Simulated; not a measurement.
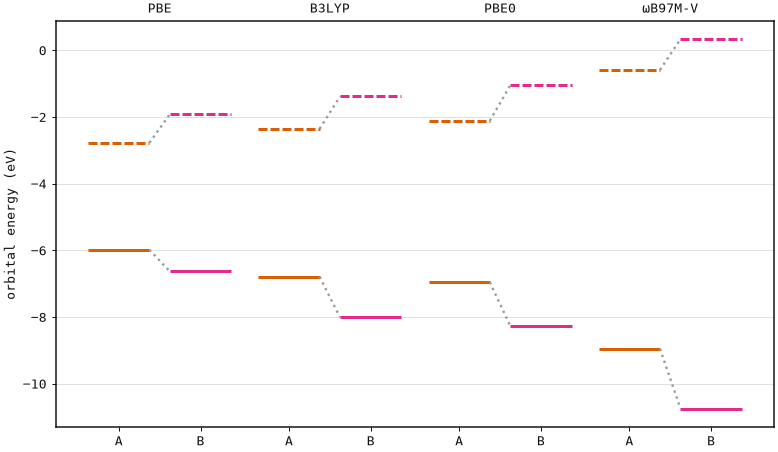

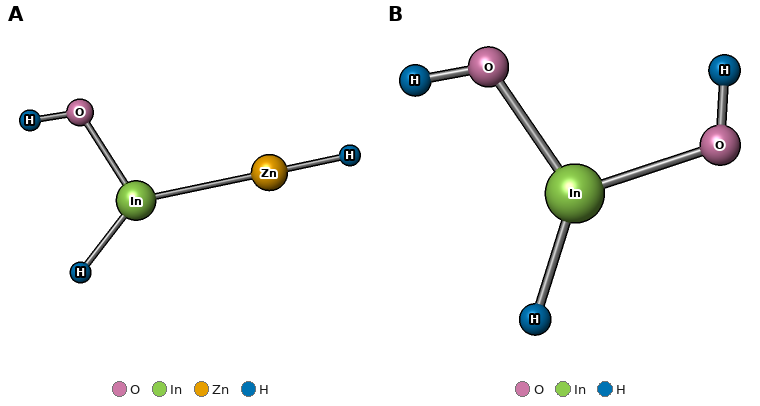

One change: A, ZnInH₃O (SMILES [OH][InH][ZnH]), becomes B, InH₃O₂ (SMILES [OH][InH][OH]). ZnH on In is replaced by OH. HOMO (solid) and LUMO (dashed) computed in def2-TZVPP at PBE0-D4/def2-TZVP geometries, both minima by their frequencies, gas phase. Empty levels above zero depend strongly on the basis.

**What does the change do to HOMO and LUMO?**

PBE: the HOMO falls by 0.65 eV, the LUMO rises by 0.86 eV, and the separation goes from 3.21 to 4.72 eV. B3LYP: the HOMO falls by 1.21 eV, the LUMO rises by 0.97 eV, and the separation goes from 4.44 to 6.62 eV. PBE0: the HOMO falls by 1.31 eV, the LUMO rises by 1.06 eV, and the separation goes from 4.84 to 7.22 eV. ωB97M-V: the HOMO falls by 1.79 eV, the LUMO rises by 0.92 eV, and the separation goes from 8.36 to 11.08 eV.

**Do the functionals agree on the effect?**

They agree on the direction for both levels; the HOMO shift lies between −1.79 and −0.65 eV and the LUMO shift between 0.86 and 1.06 eV, while the separations themselves differ by up to 6.4 eV between functionals.

Known limits of this run: core potentials past krypton; spin-orbit coupling is left out, and with In it can shift these values.
